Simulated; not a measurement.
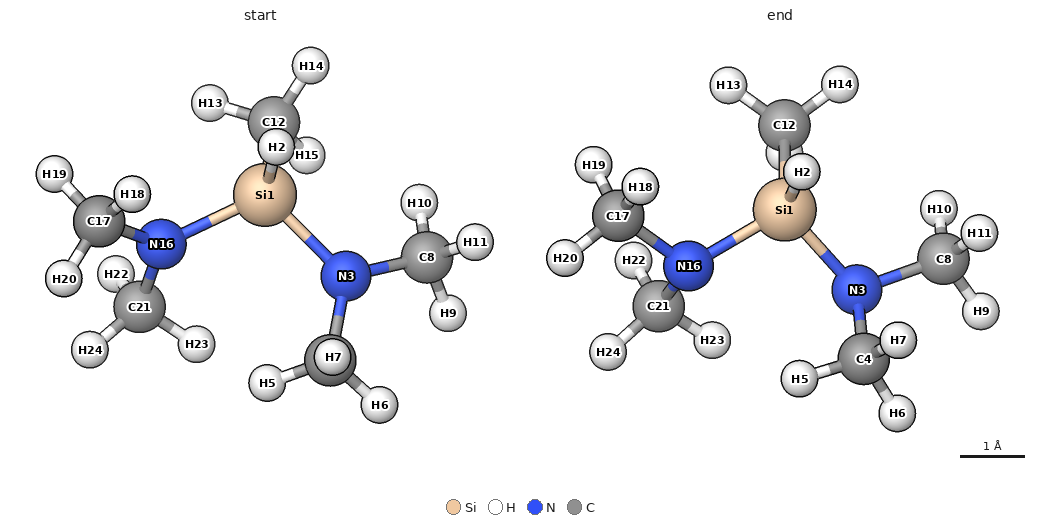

The structure of C5H16N2Si before (left) and after (right) a relaxation, at one scale.

A ball-and-stick model, seen at a tilt.

The run prepares the start of a later molecular dynamics calculation, from a guessed geometry.

The calculation used RKS r2SCAN-D4/STO-3G. (no spin polarisation; force threshold 0.02 eV/Å; at most 40 steps)

Q: What changed between the two?

A: The atom that moves furthest after the best rigid fit is H7 (0.78 Å). By element the largest moves are H 0.78 Å, N 0.45 Å, Si 0.23 Å, C 0.23 Å. Near-neighbour distances that change, for instance: Si1–N16 1.819 → 1.777 Å, N16–C17 1.470 → 1.496 Å, C12–H15 1.110 → 1.095 Å, C12–H13 1.110 → 1.096 Å. Among the angles between lasting bonds that change: C4–N3–C8 120.0° → 109.3°, C17–N16–C21 120.0° → 109.6°, Si1–N3–C4 120.0° → 112.1°. Among other motions, groups turn about Si1–C12 by about 25°. The energy falls by 20.2 kcal/mol in 10 geometry steps. Largest force component: 2.9 eV/Å at the start, 0.017 eV/Å at the end. The run took 4.5 min on 1 thread of Intel(R) Xeon(R) Processor @ 2.50GHz (Skylake/Cascade Lake), on a shared host, peak memory 0.2 GiB.

Limits of the set-up: STO-3G is a minimal basis, so the numbers are rough.
